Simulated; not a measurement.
Run report: HfO2, single-point calculation

HfO2 (3 atoms in the cell), computed with DFT, PBE, PAW with the program's default frozen-core files, scalar-relativistic, no spin polarisation.

Its volume is 0.90 times that of the source entry. It belongs to a series of runs on one base structure; here: volume scaled by 0.9, to set the pressure.

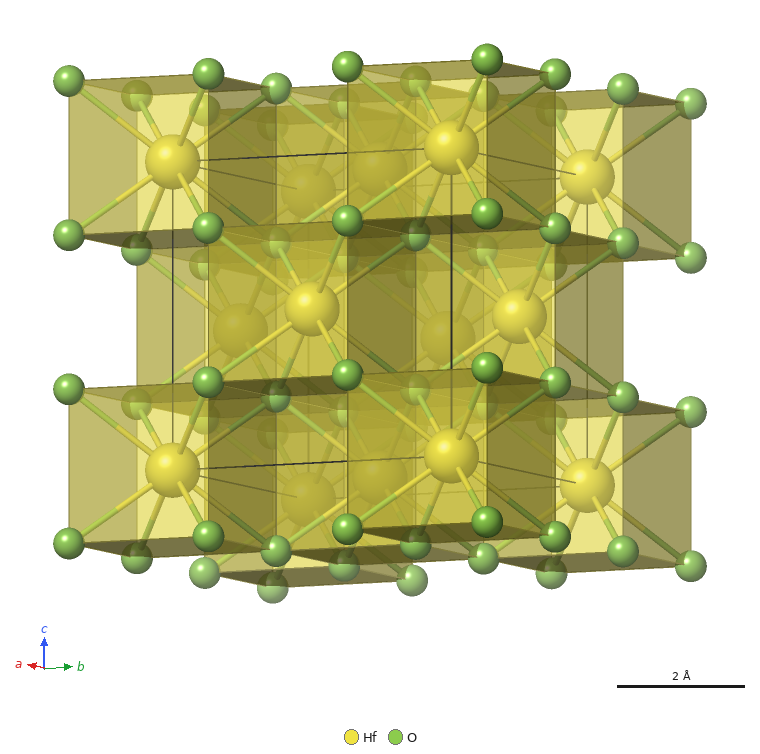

Figure 1. The input geometry (polyhedral view of the cell 4 times as large as that of the calculation, set on its symmetry axes, seen at an oblique angle; polyhedra are completed across the faces of the cell). An atom can appear more than once, as a periodic image.

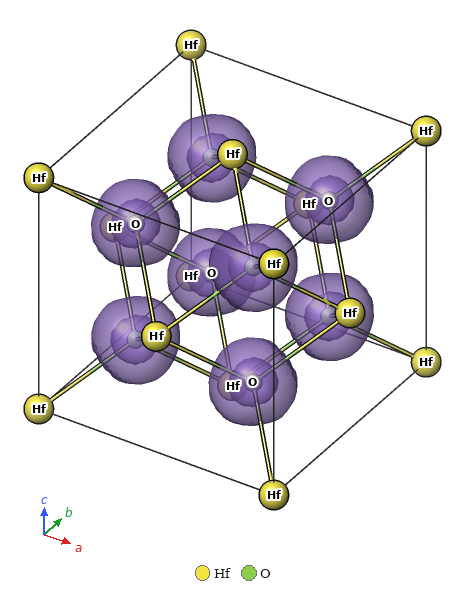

Figure 2. Isosurface of the electron localisation function at 0.75 (purple), seen at an oblique angle. Core shells and regions of very low density are left out. Sticks mark near contacts. The outline is the cell set on symmetry axes. Along the contacts the grid gives the following. Hf–O (2.13 Å): the ELF peaks at about 0.85 in the valence shell of O, 0.6 Å from its nucleus, and drops to about 0.20 between the two atoms. The fields are those of the smooth PAW valence density.

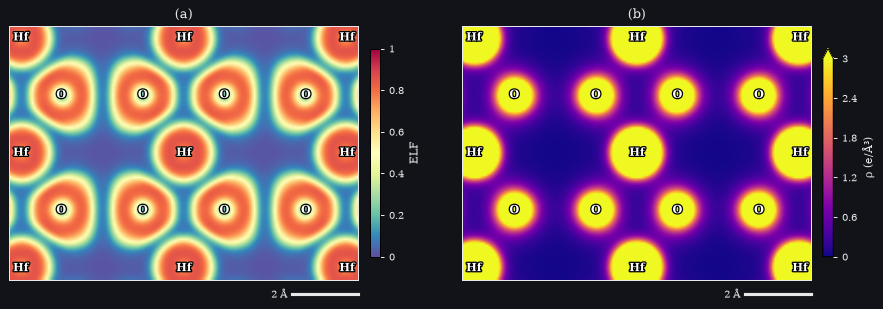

Figure 3. (a) electron localisation function; (b) valence charge density (pseudo) on the (011) plane of the conventional cell. Atoms in the plane: Hf and O. Hf–O (2.13 Å): ρ at the midpoint is about 0.68 e/Å³; the ELF peaks at about 0.85 in the valence shell of O, 0.6 Å from its nucleus, and drops to about 0.15 between the two atoms. Away from the nuclei the density in this plane falls to 0.03 e/Å³ at its lowest. The strong features right at Hf lie inside the PAW spheres (semicore, d or f shells) and say nothing about bonding.

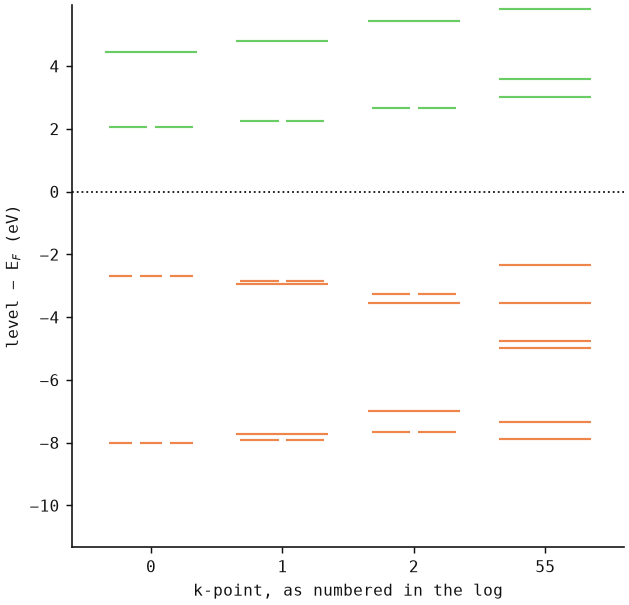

Figure 4. Kohn–Sham levels near the Fermi level (dotted) at the few k-points that the log prints; levels within 0.02 eV of each other stand side by side. Among these points the highest filled and lowest empty levels are 4.38 eV apart; the gap on the full mesh, 4.08 eV, has an edge at a point that isn't printed.

These pictures come from the run below.

The input
```yaml
crystal:
  lattice:
    - [0.0, 2.4607736906, 2.4607736906]
    - [2.4607736906, 0.0, 2.4607736906]
    - [2.4607736906, 2.4607736906, 0.0]
  atoms:
    - { symbol: Hf, position: [0.0, 0.0, 0.0] }
    - { symbol: O, position: [0.25, 0.25, 0.25] }
    - { symbol: O, position: [0.75, 0.75, 0.75] }
kpoints:
  mp_grid: { grid: [11, 11, 11] }
scf:
  occupations: { method: fermi_dirac, width: 0.1 }
hamiltonian:
  xc: pbe
  pseudopotentials: { kind: paw }
output:
  forces: true
  stress: true
  eigenvalues: true
  write_density: true
  write_potential: true
  elf: true
  volumetric_format: npy
```

Launched with:
```bash
dft run input.yaml --threads 2 --pin off --max-ram 5120MiB --backend cpu --events-out ev --progress --plain --runs-dir out
```

The program's output
```
Engine: dft, x86_64-unknown-linux-gnu
Pseudopotentials: kind: paw
Pseudopotential: Hf, paw, valence charge 26, recommended cutoff 420 eV (normal), Hf.paw
Pseudopotential: O, paw, valence charge 6, recommended cutoff 420 eV (normal), O.paw
Functional definition: PBE
  parameter kappa = 0.804
  parameter beta = 0.06672455060314922
  exchange = pbe_x(kappa = kappa, mu = beta*pi^2/3)
  correlation = pbe_c(beta = beta)
Crystal: 3 atoms, lattice volume = 29.802 Å³
Basis set: ecut = 420 eV, 561 PW (Γ), exchange–correlation on 48×48×48 points (8 copies of the dense FFT grid, shifted against one another)
Bands: 23, of which v1, the nominal top of the filled ones, is band 19 counted from 1 (18 counted from 0)
Symmetry: 48 space group operations
Space group: Fm-3m (ITA 225), of the structure as read, at distance tolerance 3.1e-5 Å
k-points: 56 of 1331
Non-local potential: Hf, projectors of the file, l = 0: 3, l = 1: 2, l = 2: 2, l = 3: 3
Non-local potential: O, projectors of the file, l = 0: 2, l = 1: 2, l = 2: 1
PAW form: soft (Blöchl's): semilocal exchange-correlation on the pseudo side does not see the compensation charge
PAW one-centre angular grid: Hf, 590 points (default); XC on 64 Gauss nodes
PAW one-centre angular grid: O, 110 points (default); XC on 64 Gauss nodes
Initial density: superposition of atomic densities (neutral atoms: chi_scale 0, normalization atom), corrected by the library's trained network
Initial wavefunctions: pseudopotential atomic-orbital guess
Functional: x = pbe(κ = 0.804, μ = 0.2195149727645171), c = pbe(β = 0.06672455060314922)
SCF iter   1: F=—  HF=-16861.103703 eV  |F-HF|=—  |Δ(HF+E_count)|=         —  Δρ=2.85e-3  dr2=1.54e-3  ethr=1.77e-3  ⟨swp⟩=4.6  Hψ=4760  notcnv=0
preconditioner: auto → none  [insulator: Δε(μ)=4.098 eV  Ē_g=18.728 eV  σ=0.100 eV  W_gap=1.00  n_scr=14 (ndim 8)  ℏωp=40.8 eV  f_vac=0.054  D(μ)=0.00/eV (n_scr^D=0)  ε∞_Penn≈5.7]
SCF iter   2: F=—  HF=-16861.104588 eV  |F-HF|=—  |Δ(HF+E_count)|=   8.86e-4  Δρ=1.96e-3  dr2=6.16e-4  ethr=4.04e-6  ⟨swp⟩=2.1  Hψ=2620  notcnv=0
SCF iter   3: F=—  HF=-16861.104662 eV  |F-HF|=—  |Δ(HF+E_count)|=   7.34e-5  Δρ=8.69e-4  dr2=1.03e-4  ethr=1.62e-6  ⟨swp⟩=2.1  Hψ=2114  notcnv=0
SCF iter   4: F=—  HF=-16861.104815 eV  |F-HF|=—  |Δ(HF+E_count)|=   1.54e-4  Δρ=2.04e-4  dr2=6.20e-6  ethr=2.70e-7  ⟨swp⟩=2.6  Hψ=2295  notcnv=0
SCF iter   5: F=—  HF=-16861.104794 eV  |F-HF|=—  |Δ(HF+E_count)|=   2.19e-5  Δρ=5.27e-5  dr2=4.80e-7  ethr=1.63e-8  ⟨swp⟩=2.0  Hψ=2292  notcnv=0
SCF iter   6: F=-16861.104794 eV  HF=-16861.104794 eV  |F-HF|=3.10e-8  |Δ(HF+E_count)|=   1.57e-7  Δρ=2.54e-5  dr2=7.99e-8  ethr=2.63e-10  ⟨swp⟩=9.5  Hψ=9635  notcnv=0
SCF 1 converged in 6 iterations: F = -16861.104794 eV  dr2 = 7.99e-8
  greatest PAW one-centre occupation: 0.999 electrons in one spin orbital (limit 2), on the Hf atom at site 0 (counted from 0), in its partial waves of l = 3
SCF converged after 6 iterations
Free energy (F): -16861.104794 eV
Harris-Foulkes:  -16861.104794 eV  (|F-HF|=3.10e-8)
Internal energy: -16861.104794 eV  (E = F + TS)
E sigma→0 (E₀):  -16861.104794 eV
Fermi energy:    19.973491 eV
--- Per-component energies (eV) ---
  E_band       = 130.409033
  E_kinetic    = 781.359676
  E_local      = -5476.789479  (includes V_loc(G=0)·N_el)
  E_nonlocal   = -1145.848468
  E_hartree    = 2539.358419
  E_xc         = -450.380739
  E_vxc        = -458.364377  (∫ρ·V_xc dr)
  E_paw        = -7244.926168  (= ΣΔE_a)
  E_vpaw       = 1351.316072  (= ΣTr[D̂ρ^β])
  E_aug_tail   = 0.004986  (compensation charges beyond the density's cutoff)
  E_ewald      = -5863.883019
  E_smearing   = -0.000000  (= −TS)
  E_closure    = 0.000000  (closes the sum)
  Σ components = -16861.104794   (vs F -16861.104794, Δ=0.00e0)
--- Forces (eV/Å), atoms counted from 1 ---
  atom   1  Hf    -0.00000000    -0.00000000     0.00000000
  atom   2  O     -0.00000000     0.00000000     0.00000000
  atom   3  O     -0.00000000     0.00000000    -0.00000000
  max |Σ_I F_I| component: 4.63e-18 eV/Å
--- Stress (GPa, compression-positive) ---
       32.354844       0.000000      -0.000000
        0.000000      32.354844       0.000000
       -0.000000      -0.000000      32.354844
  P = ⅓ Tr σ = 32.3548 GPa (323.548 kbar)
--- Band table (eV; the first three rows and the last of 56) ---
  k-point 0: bands = ["-42.6760", "-11.2613", "-11.2613", "-11.2613", "-1.4097", "1.8564", "7.4809", "7.4809", "7.4809", "7.5716", "7.5716", "7.5716", "7.8292", "11.9661", "11.9661", "11.9661", "17.2966", "17.2966", "17.2966", "22.0180", "22.0180", "24.4328", "29.5308"]
  k-point 1: bands = ["-42.6742", "-11.3201", "-11.2674", "-11.2674", "-1.2683", "1.7592", "7.4834", "7.4835", "7.4835", "7.5665", "7.5665", "7.5717", "7.7886", "12.0609", "12.0609", "12.2539", "17.0354", "17.1105", "17.1105", "22.2174", "22.2174", "24.7756", "29.0302"]
  k-point 2: bands = ["-42.6692", "-11.4720", "-11.2834", "-11.2834", "-0.8985", "1.5288", "7.4900", "7.4900", "7.4916", "7.5546", "7.5546", "7.5720", "7.7052", "12.3152", "12.3152", "12.9852", "16.4191", "16.7025", "16.7025", "22.6295", "22.6295", "25.4221", "28.2073"]
  k-point 55: bands = ["-42.6450", "-11.7455", "-11.6867", "-11.4421", "0.8219", "0.9504", "7.5034", "7.5064", "7.5196", "7.5259", "7.5316", "7.5580", "7.5661", "12.1044", "12.6172", "15.0052", "15.2073", "16.4157", "17.6412", "23.0024", "23.5718", "25.7915", "25.9713"]
```

File v_z.tsv
```
# z_ang	v_es[eV]	v_tot[eV]
# format = dft-planar-average/11
# xc	pbe
# density_cutoff_ev	1680
# datasets	Hf=:simpson_from_first_knot:soft	O=:simpson_from_first_knot:soft
# lattice	0.000000000	2.460773691	2.460773691
# lattice	2.460773691	0.000000000	2.460773691
# lattice	2.460773691	2.460773691	0.000000000
# sites	3
# site	72	0.000000000	0.000000000	0.000000000
# site	8	1.230386845	1.230386845	1.230386845
# site	8	3.691160536	3.691160536	3.691160536
0.000000	7.457244e0	-7.799108e0
0.145002	6.984500e0	-8.193554e0
0.290005	6.256757e0	-8.626940e0
0.435007	5.915883e0	-8.496601e0
0.580010	6.133429e0	-7.689895e0
0.725012	7.057668e0	-6.084228e0
0.870015	8.664866e0	-3.776168e0
1.015017	1.075663e1	-8.946968e-1
1.160020	1.303245e1	2.077686e0
1.305022	1.522197e1	4.695028e0
1.450025	1.718165e1	7.067930e0
1.595027	1.882821e1	9.048555e0
1.740030	1.959793e1	9.906637e0
1.885032	1.882821e1	9.048555e0
2.030035	1.718165e1	7.067930e0
2.175037	1.522197e1	4.695028e0
2.320040	1.303245e1	2.077686e0
2.465042	1.075663e1	-8.946968e-1
2.610045	8.664866e0	-3.776168e0
2.755047	7.057668e0	-6.084228e0
2.900050	6.133429e0	-7.689895e0
3.045052	5.915883e0	-8.496601e0
3.190055	6.256757e0	-8.626940e0
3.335057	6.984500e0	-8.193554e0
```

Summary

```json
{"quantity": "outcome", "value": "converged"}
{"quantity": "space group (tolerance 0.01 Å)", "value": "Fm-3m (225)"}
{"quantity": "electrons treated", "value": "38"}
{"quantity": "free energy", "value": "−16861.1048 eV"}
{"quantity": "Fermi energy", "value": "19.973 eV"}
{"quantity": "gap on the k-point mesh", "value": "4.08 eV"}
{"quantity": "pressure", "value": "32.35 GPa"}
{"quantity": "largest force (length of the vector)", "value": "under 0.001 eV/Å"}
{"quantity": "hardware", "value": "2 threads of Intel Xeon @ 2.50GHz (Skylake/Cascade Lake), 189 GiB of memory available, shared host"}
{"quantity": "wall time", "value": "3.2 s (CPU time 5.6 s)"}
{"quantity": "peak memory", "value": "0.36 GiB"}
```

Notes

Spin–orbit coupling is left out, which matters for Hf. The cell is under a pressure of 32 GPa at this level, so it is not at its equilibrium volume.
